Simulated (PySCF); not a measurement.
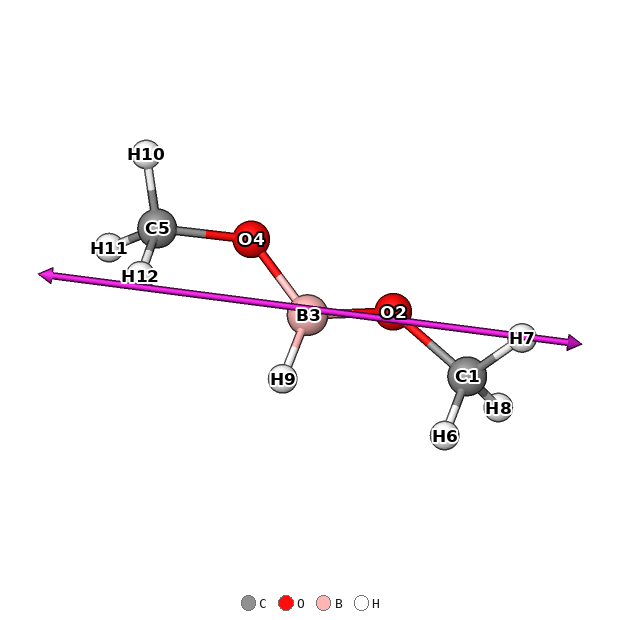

The double arrow shows the direction of the transition dipole to excited singlet state 2 (its length means nothing). Geometry: a frame of a GFN2-xTB molecular-dynamics simulation, not a minimum. Method: TDDFT PBE0/def2-SVPD, vertical, gas phase, core orbitals frozen in the response (PySCF 2.14.0).

### How is the transition polarised?

Close to the long direction C1···C5.

### Give its energy, strength and character.

7.71 eV (161 nm), oscillator strength 0.020, of mixed character, with the largest part HOMO → LUMO+1 (weight 0.45); transition dipole 0.82 D.

Timing: the TDDFT PBE0/def2-SVPD run behind this (12 atoms in its input) took 33 s (wall time) on one thread (processor not recorded).
